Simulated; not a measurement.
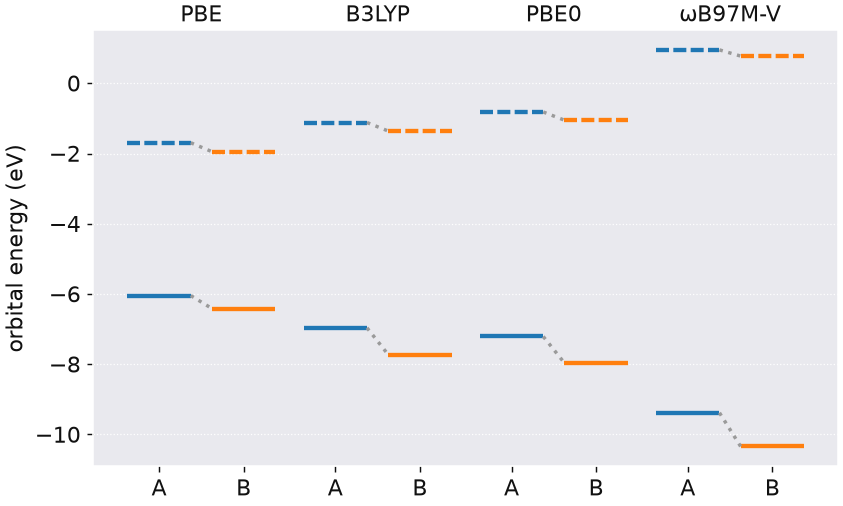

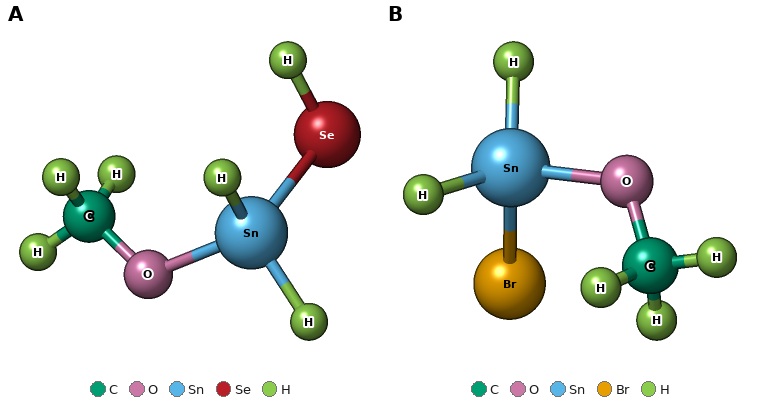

One change: A, CH₆OSeSn (SMILES C[O][SnH2][SeH]), becomes B, CH₅BrOSn (SMILES C[O][SnH2][Br]). SeH on Sn is replaced by Br. HOMO (solid) and LUMO (dashed) computed in def2-TZVPP at PBE0-D4/def2-TZVP geometries, both minima by their frequencies, gas phase. Empty levels above zero depend strongly on the basis.

**What does the change do to HOMO and LUMO?**

PBE: the HOMO falls by 0.37 eV, the LUMO falls by 0.25 eV, and the separation goes from 4.35 to 4.47 eV. B3LYP: the HOMO falls by 0.76 eV, the LUMO falls by 0.24 eV, and the separation goes from 5.84 to 6.37 eV. PBE0: the HOMO falls by 0.75 eV, the LUMO falls by 0.23 eV, and the separation goes from 6.39 to 6.91 eV. ωB97M-V: the HOMO falls by 0.96 eV, the LUMO falls by 0.18 eV, and the separation goes from 10.33 to 11.12 eV.

**Do the functionals agree on the effect?**

They agree on the direction for both levels; the HOMO shift lies between −0.96 and −0.37 eV and the LUMO shift between −0.25 and −0.18 eV, while the separations themselves differ by up to 6.6 eV between functionals.

Known limits of this run: core potentials past krypton; spin-orbit coupling is left out, and with Sn it can shift these values; one conformer of each flexible molecule.
